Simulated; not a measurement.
C₁₆H₁₆Hf (Hf(C5H4Me)2(CCH)2)

```xyz
33

Hf    0.0621    0.2891   -0.1410
C     0.2953    0.3431    2.4156
C     1.6473    0.4343    3.0581
C    -0.5447    1.4405    2.0400
C    -1.7427    0.9243    1.4677
C    -1.6556   -0.5044    1.4869
C    -0.4060   -0.8565    2.0762
H     2.2715   -0.4416    2.7943
H     1.5566    0.4689    4.1648
H     2.1804    1.3470    2.7282
H    -0.2906    2.5004    2.1582
H    -2.5866    1.5173    1.0935
H    -2.4227   -1.2060    1.1360
H    -0.0291   -1.8743    2.2291
C    -0.9813   -0.9325   -2.1262
C    -1.1958   -2.4178   -2.1122
C    -1.9058    0.0695   -1.6994
C    -1.3262    1.3559   -1.9289
C    -0.0408    1.1555   -2.5162
C     0.1770   -0.2470   -2.6220
H    -0.2542   -2.9552   -1.8870
H    -1.5615   -2.7682   -3.1011
H    -1.9501   -2.7146   -1.3570
H    -2.9032   -0.1235   -1.2843
H    -1.7886    2.3258   -1.7053
H     0.6659    1.9421   -2.8017
H     1.0824   -0.7326   -3.0052
C     1.4642    1.9992   -0.0927
C     2.3157    2.8997   -0.0377
H     3.0709    3.6752    0.0005
C     1.4677   -1.4240   -0.1441
C     2.2957   -2.3479   -0.1434
H     3.0327   -3.1418   -0.1438
```

Geometry: PBE-D4/def2-SVP; core potentials replace the inner electrons of Hf.

All numbers below come from RKS PBE0-D4/def2-TZVP.

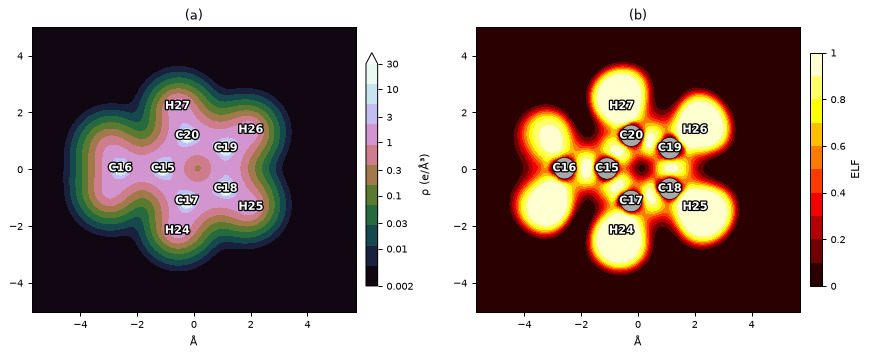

Figure 1. (a) electron density; (b) ELF on the plane of atoms C15, C20 and C19. Grey discs cover the atomic cores in the ELF map.

> What do the fields say about this system?

The section cuts through C and H sites.
C–H (1.10 Å): the density is about 2 e/Å³ at the midpoint; the ELF climbs to about 1 towards the hydrogen, as it does in any bond to H; a covalent bond by its length.
C–C (1.42 Å): the density is about 2 e/Å³ at the midpoint; the ELF peaks at about 0.95 between the atoms; a covalent bond.

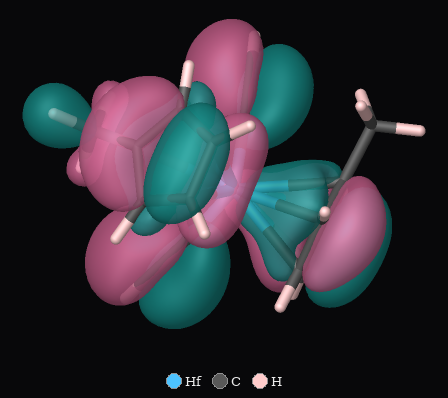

Figure 2. The HOMO at ±0.05 Å⁻³ᐟ² (teal and pink are the two phases), seen at a tilt.

> Where does this orbital lie, and at what energy?

Its weight (Hirshfeld) is mainly on C2 (about 10 %), C29 (about 10 %), C32 (about 10 %), Hf1 (about 5 %), C28 (about 5 %) and C5 (about 5 %). Its energy is −6.55 eV.

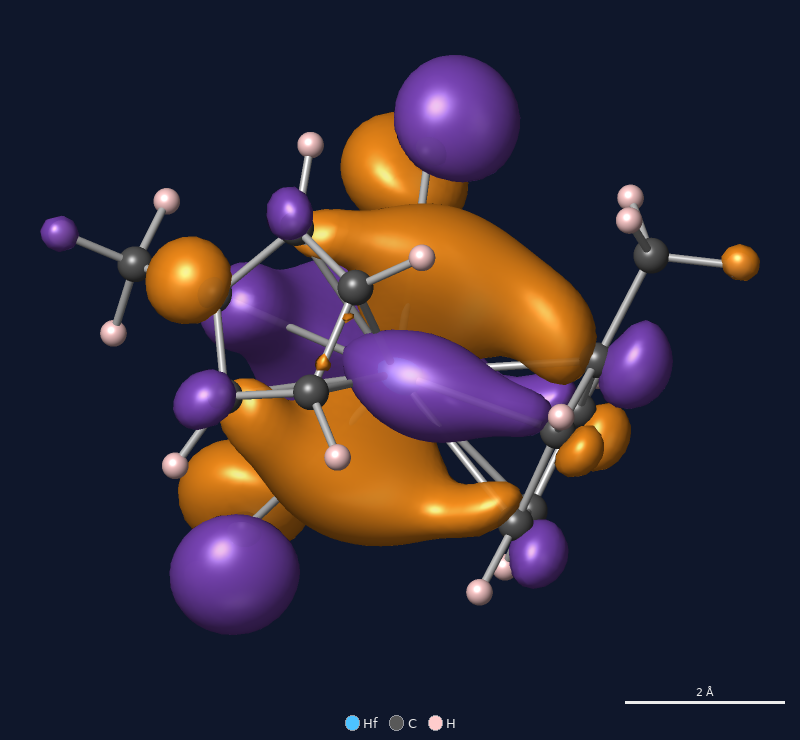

Figure 3. The LUMO at ±0.08 Å⁻³ᐟ² (orange and purple are the two phases), seen across its widest extent.

> Describe this orbital and give its energy.

Its weight (Hirshfeld) is mainly on Hf1 (about 40 %), C32 (about 10 %), C29 (about 10 %), C31 (about 5 %) and C28 (about 5 %). Its energy is −1.70 eV.

The PBE0-D4/def2-TZVP single point behind this (33 atoms in its input) took 13 s (wall time) on one NVIDIA H100 GPU, with 2 threads of AMD EPYC 7R13. Launch command: `dft run in.yaml --threads 2 --pin off --events-out ev --progress --plain --max-ram 32768MiB --backend cuda --devices 0, --max-vram 18GiB`. The host and GPU were shared, and the program was a development build.
